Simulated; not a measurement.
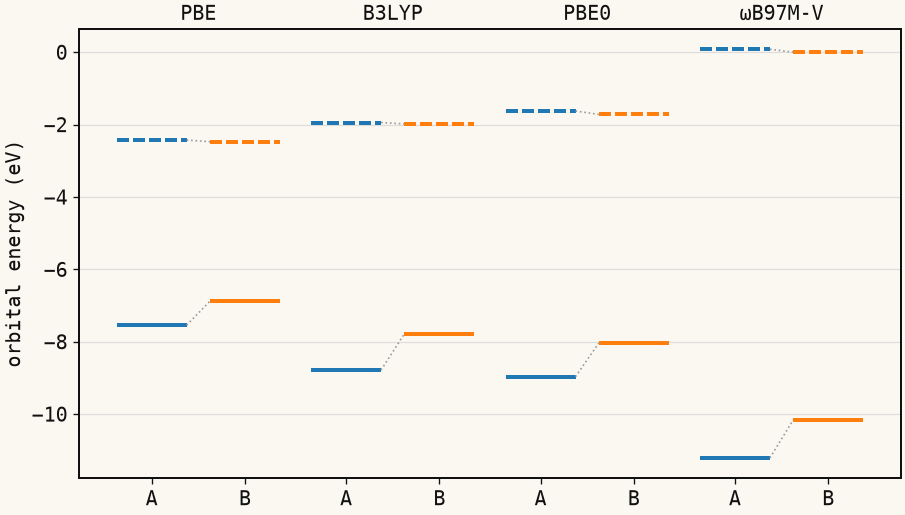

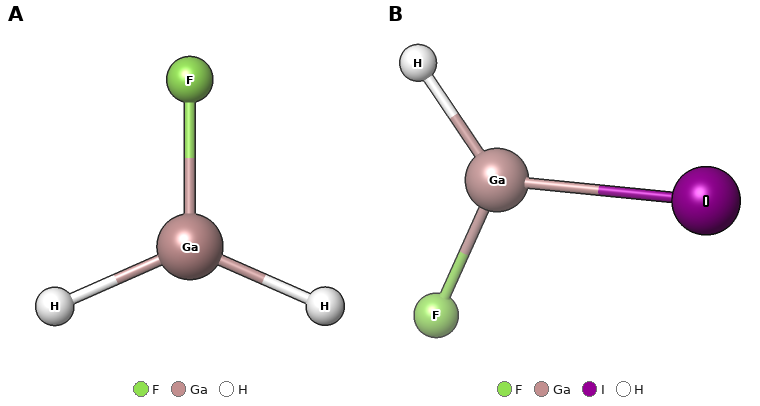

One change: A, GaH₂F (SMILES [F][GaH2]), becomes B, GaHIF (SMILES [F][GaH][I]). H on Ga is replaced by I. HOMO (solid) and LUMO (dashed) computed in def2-TZVPP at PBE0-D4/def2-TZVP geometries, both minima by their frequencies, gas phase. Empty levels above zero depend strongly on the basis.

What does the change do to HOMO and LUMO?

PBE: the HOMO rises by 0.66 eV, the LUMO falls by 0.05 eV, and the separation goes from 5.12 to 4.41 eV. B3LYP: the HOMO rises by 1.00 eV, the LUMO falls by 0.04 eV, and the separation goes from 6.84 to 5.80 eV. PBE0: the HOMO rises by 0.93 eV, the LUMO falls by 0.09 eV, and the separation goes from 7.34 to 6.32 eV. ωB97M-V: the HOMO rises by 1.05 eV, the LUMO falls by 0.08 eV, and the separation goes from 11.29 to 10.16 eV.

Do the functionals agree on the effect?

They agree on the direction for both levels; the HOMO shift lies between 0.66 and 1.05 eV and the LUMO shift between −0.09 and −0.04 eV, while the separations themselves differ by up to 6.2 eV between functionals.

Caveats: core potentials past krypton; spin-orbit coupling is left out, and with I it can shift these values.
